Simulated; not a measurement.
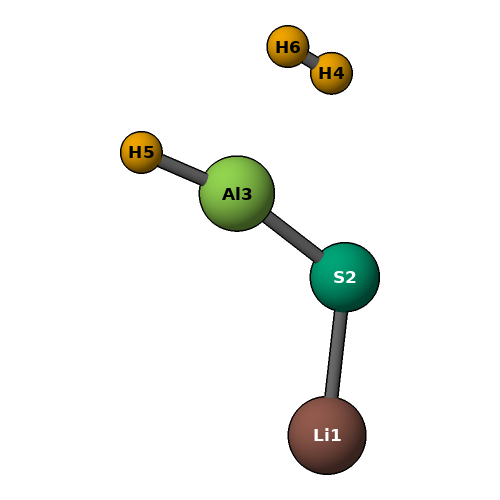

The questions are on Mulliken charges. The species has charge +1 and is a spin singlet. The geometry was computed by an optimisation with PBE0-D4/def2-TZVP. No frequency run is at hand to confirm it as a minimum. Method: RKS PBE0-D4/def2-TZVP.

List the Mulliken charges.

```csv
atom,value (e)
Li1,0.85
S2,−0.50
Al3,0.38
H4,0.12
H5,0.05
H6,0.10
```

Mulliken values depend strongly on the basis set and can even reverse the polarity of a bond.

Run time: the PBE0-D4/def2-TZVP run behind this (6 atoms in its input) took 7 s of wall time on 2 threads of Arm Neoverse V2. The host was shared with other jobs. The program was a development build.
